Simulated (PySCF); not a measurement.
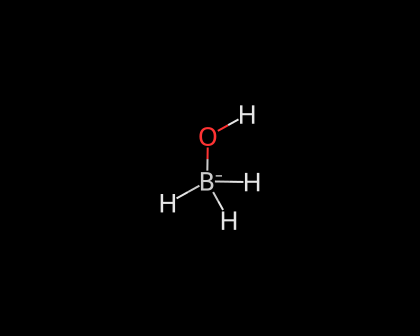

Charge −1, singlet. The geometry was computed by an optimisation with GFN2-xTB. No frequency run is at hand to confirm it as a minimum. Properties computed with PBE0/def2-SVPD, gas phase (PySCF 2.14.0).

Predict the main results.

The species is BH₄O⁻ (`[BH3-]O`).
- HOMO energy (Kohn–Sham orbital): −0.76 eV
- mean static polarisability: 37.1 bohr³

The geometry is semi-empirical. Around B such bond lengths and angles can be off by a tenth of an ångström or more and by several degrees, and values that hang on the shape move with them.

Cost: the TDDFT PBE0/def2-SVPD run behind this (6 atoms in its input) took 2.6 s (wall time) on one thread of Intel Xeon at 2.7 GHz, with a peak memory of 0.33 GiB. The host was shared, so the time is rough.
